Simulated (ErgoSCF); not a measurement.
**BHandH/6-31G(d) (spherical functions) run of CH2OS (hc(o)sh)**

What is the energy difference between two shapes of CH2OS (hc(o)sh) at BHandH/6-31G* (spherical functions)? 

The calculation is run with ErgoSCF 3.8.

5 further runs of the same task are left out: 1 that didn't finish, 4 set aside as unsound or not needed.

### 1 The structure to begin with

The species is CH2OS (5 atoms), meant as a singlet with charge 0. SMILES: `O=CS`. Geometry: relaxed at GFN2-xTB. This is one conformer, not always the lowest.

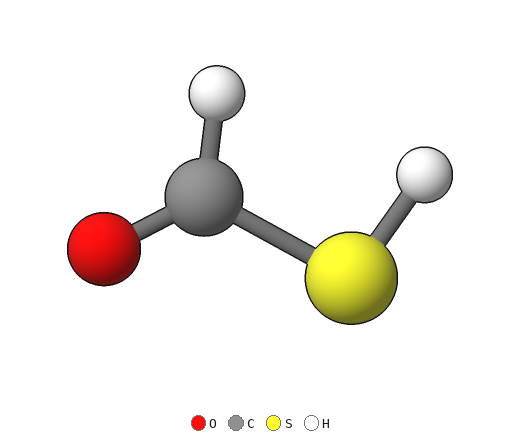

Viewed from a chosen angle; oxygen red, carbon grey, sulfur yellow, hydrogen white.

### 2 A single-point energy at BHandH/6-31G(d) (spherical functions)

ergo.in

```
set_nthreads(1)
molecule_inline Angstrom
O  -0.501540 -1.489360 0.722620
C  -0.346690 -0.446500 0.174310
S  1.216470 0.374630 0.049600
H  -1.146160 0.126420 -0.315310
H  0.777920 1.434800 -0.631220
EOF
XC.type = "GC2"
scf.use_diagonalization = 1
scf.max_number_of_iterations = 150
scf.convergence_threshold = 1e-06
basis = "6-31Gs"
charge = 0
tmpdir = "."
spin_polarization = 0
scf.output_mulliken_pop = 1
run "BHandH"
```

Command:

```console
$ ergo ergo.in
```

Log:

```text
[...]
INDF Weighted mixed functional:
[...]
INSC Energy   1 =       -255.10569048145
[...]
INDE E_LUMO =          0.02405407371
[...]
INSC Energy  17 =       -510.94530114261  ( diff     -0.000000000012278 )
[...]
RESC CONVERGED after  17 iterations.
RESC FINAL ENERGY:       -510.94530114261
[...]
INSC SCF: dipole_moment_x [atomic units] =      -0.22037879
INSC SCF: dipole_moment_y [atomic units] =       1.06962284
INSC SCF: dipole_moment_z [atomic units] =      -0.64208272
[...]
```

Wall time 26 s (1 thread of Intel Xeon at 2.50GHz (Skylake/Cascade Lake), shared host); peak memory 0.27 GiB.

### 3 The distorted shape at the same level

job.ego

```
set_nthreads("env")
molecule_inline Angstrom
O     -0.638254    -1.302891     0.662452
C     -0.278109    -0.301321     0.050788
S      1.326785     0.367747     0.016121
H     -0.948550     0.111690    -0.218104
H      0.928340     1.430079    -0.595388
EOF
XC.type = "GC2"
basis = "6-31Gs"
scf.use_diagonalization = 1
scf.max_number_of_iterations = 150
scf.convergence_threshold = 1e-06
charge = 0
tmpdir = "."
scf.output_mulliken_pop = 1
run "BHandH"
```

Command:

```console
$ ergo < job.ego
```

Log:

```text
[...]
INDF Weighted mixed functional:
[...]
INSC Energy   1 =       -255.37912332691
[...]
INDE E_LUMO =          0.01616226693
[...]
INSC Energy  18 =       -510.85525429625  ( diff     -0.000000000031719 )
[...]
RESC CONVERGED after  18 iterations.
RESC FINAL ENERGY:       -510.85525429625
[...]
INSC SCF: dipole_moment_x [atomic units] =       0.05459624
INSC SCF: dipole_moment_y [atomic units] =       1.16662947
INSC SCF: dipole_moment_z [atomic units] =      -0.68075805
[...]
```

Wall time 28 s (1 thread of Intel Xeon at 2.50GHz (Skylake/Cascade Lake), shared host); peak memory 0.27 GiB.

### 4 What came out

Level: BHandH/6-31G* (spherical functions).

| quantity | value |
| --- | --- |
| first shape: total energy | -510.94530 Eh |
| first shape: dipole moment | 3.22 D |
| distorted shape: total energy | -510.85525 Eh |
| distorted shape: dipole moment | 3.44 D |
| energy change with the atoms displaced | 2.450 eV |

What this shows: With the atoms displaced the energy rises by 2.45 eV (236 kJ/mol). The first shape isn't relaxed at this level, so the change isn't measured from a minimum. Mulliken charges (first shape) run from -0.36 on O1 to +0.18 on H4; they depend strongly on the basis.
